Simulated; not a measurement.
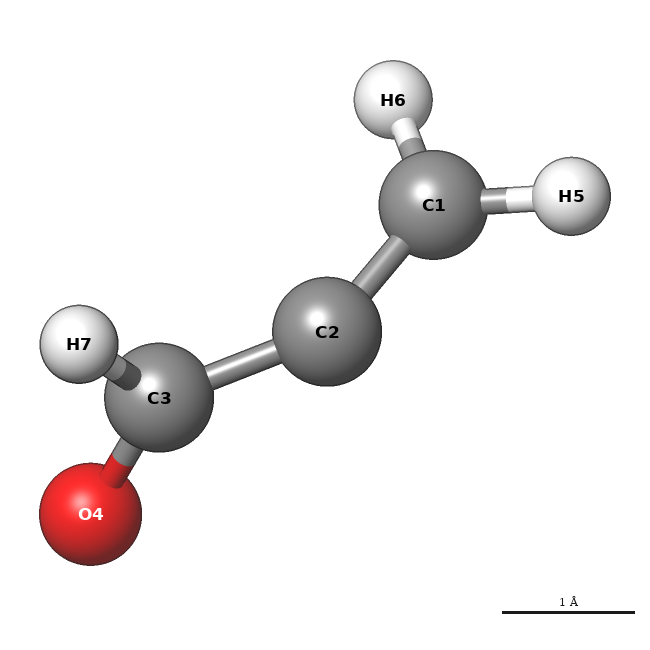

The view is orthographic, and the bar gives the scale. Charge −1, singlet. The geometry was computed by an optimisation with PBE0-D4/def2-TZVPD. No frequency run is at hand to confirm it as a minimum.

Give an XYZ file in the frame of the picture: x to the right, y up, z towards the viewer, origin at the mean of the atomic positions.

```xyz
7
C3H3O
C    1.06   0.71  -0.18
C    0.26  -0.25   0.22
C   -1.02  -0.75   0.19
O   -1.54  -1.64  -0.53
H    2.11   0.77   0.13
H    0.76   1.51  -0.88
H   -1.63  -0.35   1.05
```

The PBE0-D4/def2-TZVPD run behind this (7 atoms in its input) took 30 s of wall time on 2 threads of Arm Neoverse V1. The host was shared with other jobs. The program was a development build.
